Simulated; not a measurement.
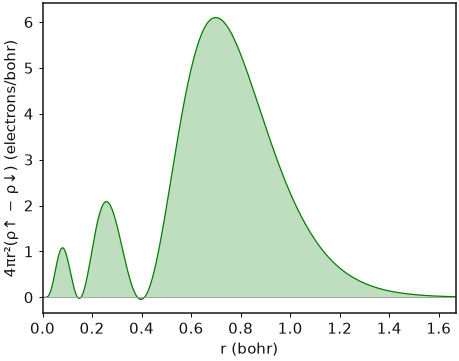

System: the americium ion Am²⁴⁺, configuration [Xe] 4f14 5d3 (high spin). Method: scalar-relativistic Kohn-Sham, PBE, spin-polarised, spherical densities, point nucleus; computed with the in-house radial solver.

The plot shows the radial spin density.

Read the plot.

Answer. The curve integrates to 3 unpaired electrons, held by 5d (+3). Its largest value, 6.10 electrons/bohr, lies near r = 0.70 bohr. Regions of the opposite sign are negligible.

Timing: the run behind this took 0.3 s (wall time) on one thread of Arm Neoverse V2. The host was shared, so the time is rough.
